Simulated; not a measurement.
## Electronic structure of C$_{3}$H$_{3}$GaMg in real space

```xyz
8

C    -0.2975   -1.8716   -2.3046
C     0.8279   -1.2241   -2.2354
C     1.7507   -0.3562   -1.7639
Ga   -0.9289   -0.5798   -0.6787
Mg    0.9324   -2.3404    1.3687
H    -0.6416   -2.6684   -2.9744
H     2.5155   -0.6903   -1.0406
H     1.8996    0.6333   -2.2240
```

Geometry: BLYP-D3(BJ)/def2-SVP.

These are results of an electronic-structure code, isolated molecule in a Gaussian basis; Kohn-Sham density functional theory, functional PBE0, not measurements.

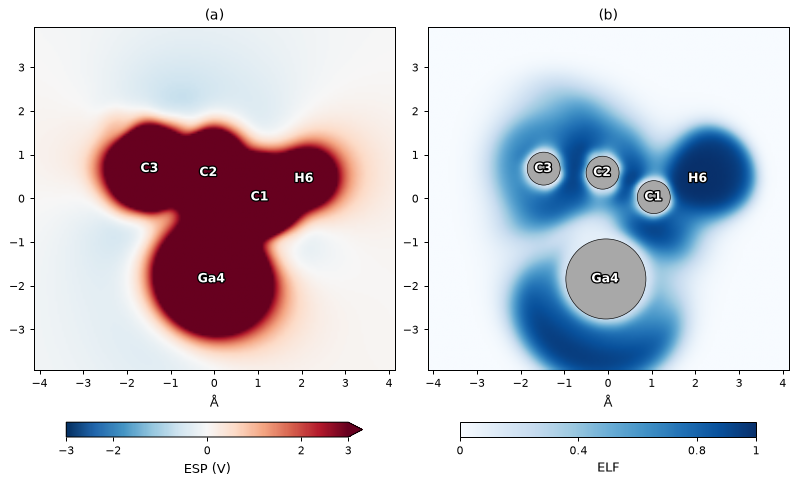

Figure 1. (a) molecular electrostatic potential; (b) electron localisation function on the plane of atoms Ga4, C1 and H6. Grey discs cover the atomic cores in the ELF map.

Interpret the plot.

Answer. The plane passes through C, Ga and H nuclei. C–C (1.30 Å): the ELF peaks at about 0.90 between the atoms; a short, multiple covalent bond. C–Ga (2.17 Å): the ELF peaks at about 0.85 in the valence shell of C, 0.7 Å from its nucleus, and is about 0.45 at the midpoint. C–H (1.10 Å): the ELF climbs to about 1 towards the hydrogen, as it does in any bond to H; a covalent bond by its length. C–C (1.35 Å): the ELF peaks at about 0.90 between the atoms (a covalent bond). In this plane, outside the dense part of the molecule, the potential is most negative (−0.7 V) near C3.

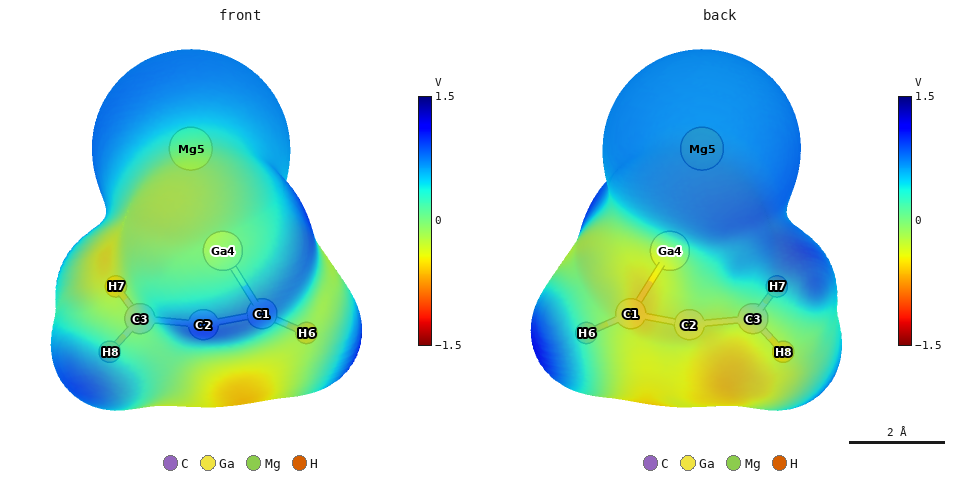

Figure 2. The molecular electrostatic potential painted on the density surface at 0.002 e/bohr³, seen from the front and from behind; red is negative and blue positive.

Describe the electrostatic potential map.

Answer. The most negative region (about −0.6 V) lies over C1, C2 and C3, the most positive (about +1.1 V) over H6.

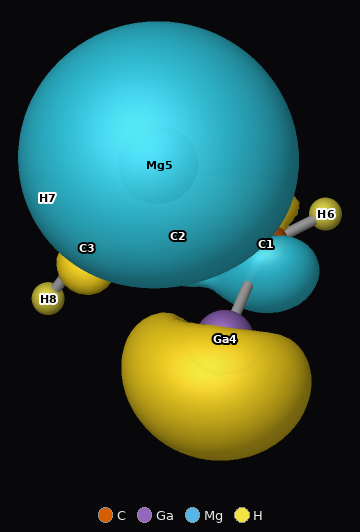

Figure 3. The HOMO at ±0.08 Å⁻³ᐟ² (yellow and cyan are the two phases), seen from one side.

Where does this orbital lie, and at what energy?

Answer. Its weight (Hirshfeld) is mainly on Mg5 (about 70 %) and Ga4 (about 20 %). Its energy is −5.30 eV.

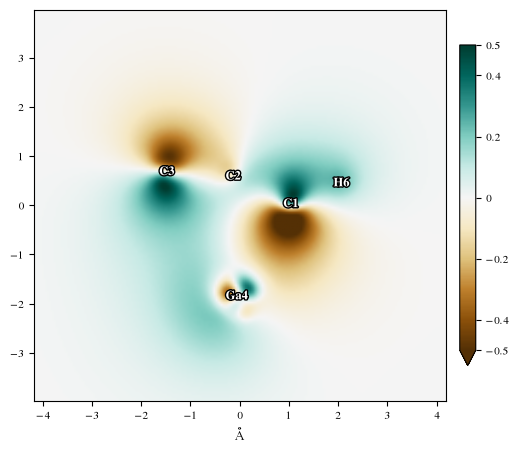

Figure 4. The HOMO−1 on the plane of atoms Ga4, C1 and H6 (values in Å⁻³ᐟ²; the overall sign is arbitrary).

Describe this orbital and give its energy.

Answer. Its weight (Hirshfeld) is mainly on Ga4 (about 25 %), C1 (about 25 %), C3 (about 20 %), Mg5 (about 10 %) and C2 (about 10 %). Its energy is −6.48 eV.

Time and hardware: the run behind this (8 atoms in its input) took 10 s on 2 threads of Arm Neoverse V1. The command was `dft run input.yaml --threads 2 --pin off --max-ram 4350MiB --events-out events.jsonl --progress --plain --runs-dir runs`. The host was shared with other jobs. The program was a development build.
